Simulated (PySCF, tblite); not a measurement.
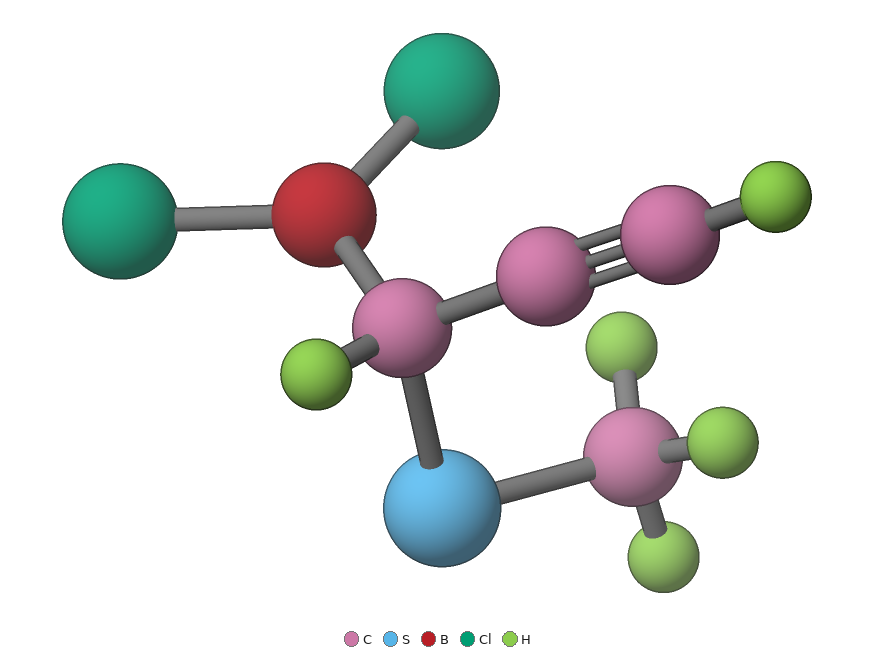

A ball-and-stick model of a molecule. Double and triple bonds are drawn as two and three sticks.

The computed structure is the end point of a GFN2-xTB optimisation. A GFN2-xTB frequency run at this geometry shows a minimum.

Identify the structure.

It has 13 atoms: 4 carbon, 5 hydrogen, 1 boron, 2 chlorine and 1 sulfur (C4H5BCl2S). As SMILES it reads `C#C[C@H](SC)B(Cl)Cl`. It has no ring. Among its groups: alkyne, thioether. This geometry has C1 symmetry. Coordination: 2 C linear; 2 C tetrahedral; 1 S bent; 1 B trigonal planar.

The parts below concern this one geometry. Atoms keep their numbers from picture to picture.

### Shape

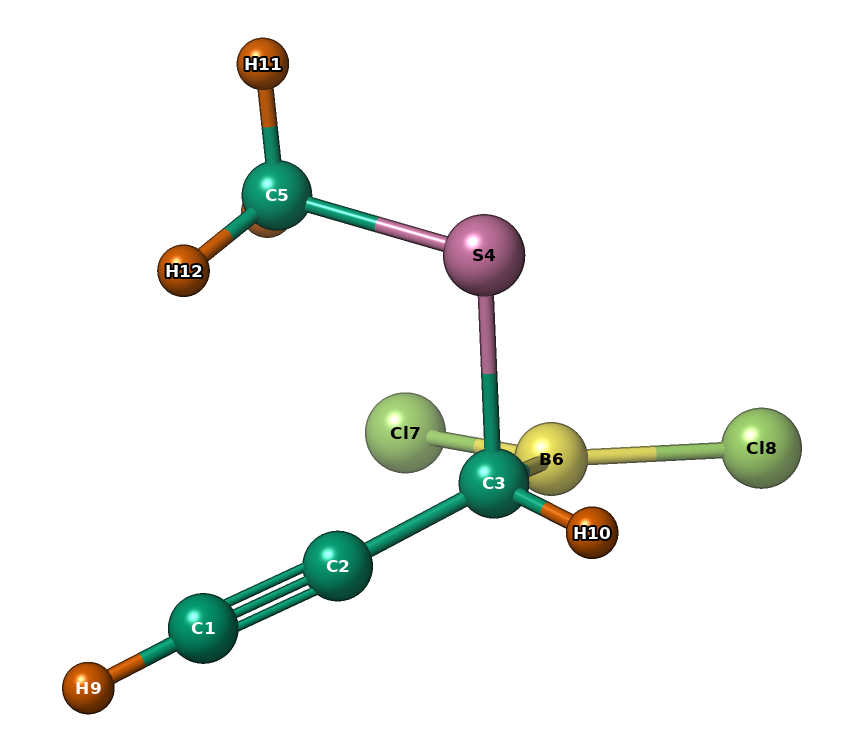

B6 lies behind C3. The molecule seen a little off the C3–B6 bond, C3 in front. Distant atoms are faded towards the background colour. A GFN2-xTB frequency run at this geometry shows a minimum.

What is the torsion angle S4–C3–B6–Cl7? The sign is positive where the front bond must turn clockwise to cover the back bond.

−88°, about perpendicular.

### Dipole moment

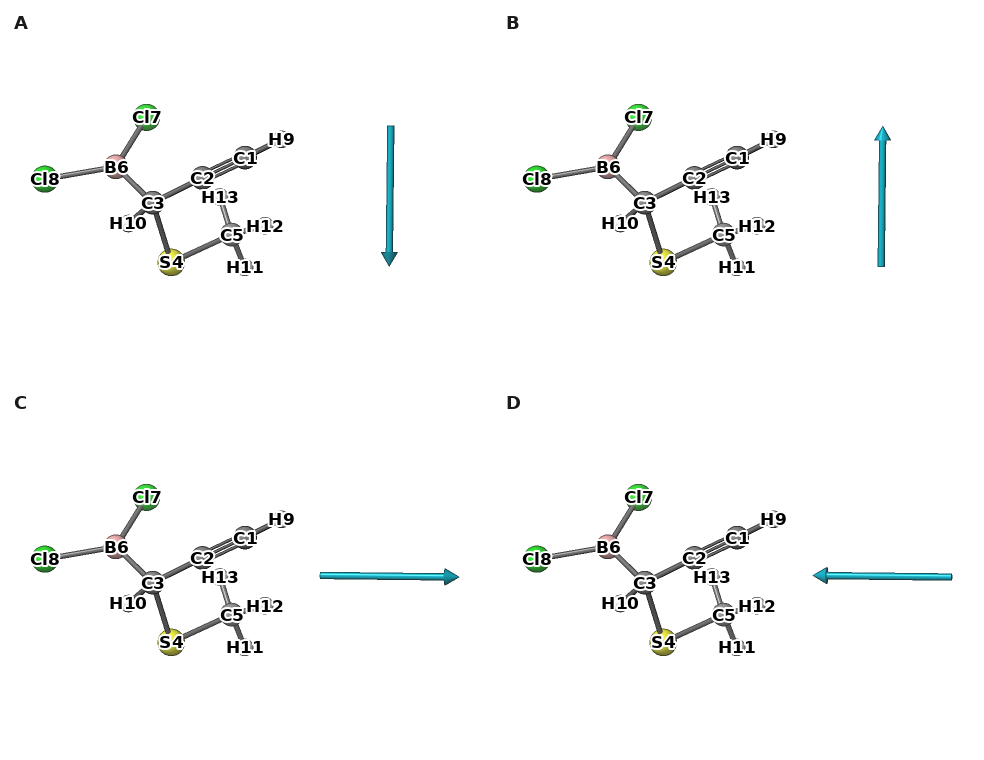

The same molecule four times, each with an arrow. A GFN2-xTB frequency run at this geometry shows a minimum. Level of theory: PBE0/pcSseg-1, gas phase (PySCF 2.14.0).

Which arrow points along the dipole moment, from the negative to the positive end?

C. The dipole moment is 1.91 D; it points from the side of Cl8 to the side of H9 (the outermost atoms at the two ends).

### Excitation

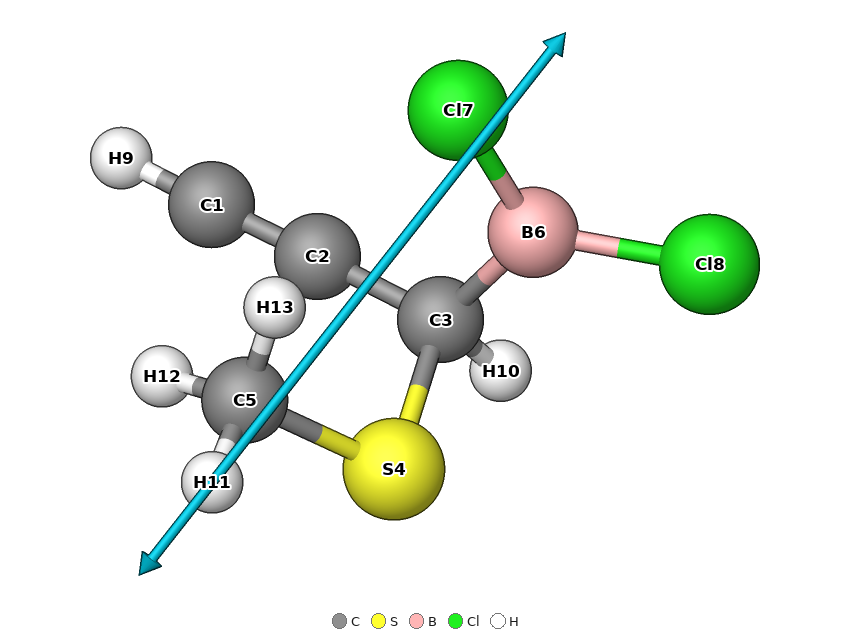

The double arrow shows the direction of the transition dipole to excited singlet state 2 (its length means nothing). A GFN2-xTB frequency run at this geometry shows a minimum. Method: TDDFT CAM-B3LYP/def2-SVPD, vertical, gas phase, core orbitals frozen in the response (PySCF 2.14.0).

Give its energy, strength and character.

5.77 eV (215 nm), oscillator strength 0.052, mainly HOMO → LUMO+2 (weight 0.55); transition dipole 1.55 D.

### NMR shielding

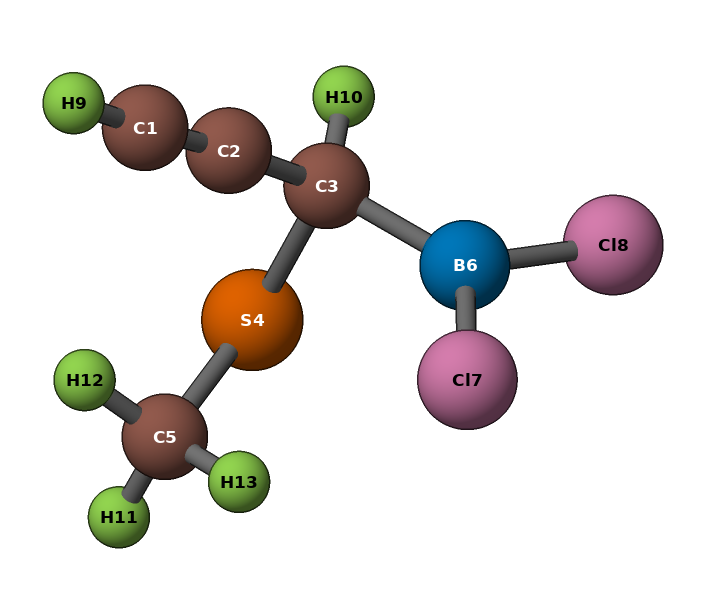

A GFN2-xTB frequency run at this geometry shows a minimum. Level of theory: GIAO PBE0/pcSseg-1 NMR shielding, non-relativistic, gas phase (PySCF 2.14.0). Principal shieldings σ11 ≤ σ22 ≤ σ33, span Ω = σ33 − σ11, skew κ = 3(σiso − σ22)/Ω.

Give the shielding tensors of the S atoms.

```csv
atom,σ11,σ22,σ33,σiso,Ω,κ
S4,350.6,548.2,702.5,533.8,351.9,−0.12
```

Shieldings and span in ppm.

The geometry is semi-empirical. Around B such bond lengths and angles can be off by a tenth of an ångström or more and by several degrees, and values that hang on the shape move with them.

Wall time of the runs with 13 atoms in the input: PBE0/pcSseg-1 NMR shielding in PySCF, 40 s; TDDFT CAM-B3LYP/def2-SVPD in PySCF, 63 s. They ran on one thread of Arm Neoverse V1. The hosts were shared with other jobs, which can slow a run.
